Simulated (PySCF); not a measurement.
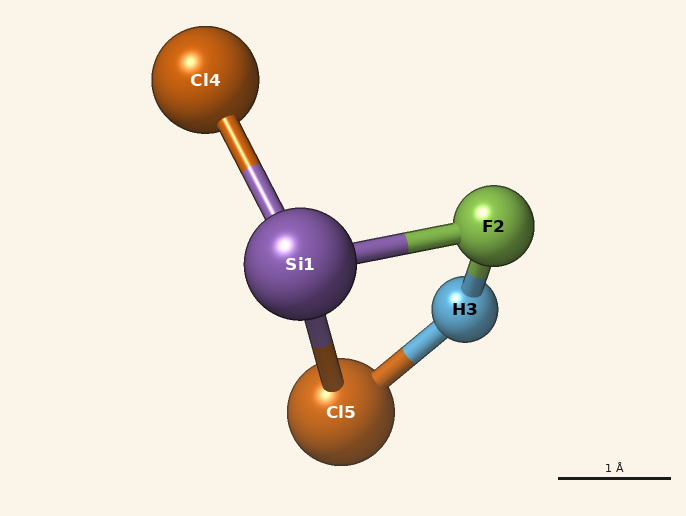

Orthographic view with a scale bar. The computed structure is the end point of a PBE0-D4/def2-TZVP saddle-point search.

Give an XYZ file in the frame of the picture: x to the right, y up, z towards the viewer, origin at the mean of the atomic positions.

```xyz
5
Cl2FHSi
Si  -0.54  -0.05   0.99
F    1.19   0.29   0.40
H    0.93  -0.46  -0.46
Cl  -1.40   1.60   0.06
Cl  -0.18  -1.38  -0.99
```

Time and hardware: the calculation behind this (5 atoms in its input) took 39 s of wall time on 4 threads of Arm Neoverse V1. The host was shared with other jobs, which can slow a run.
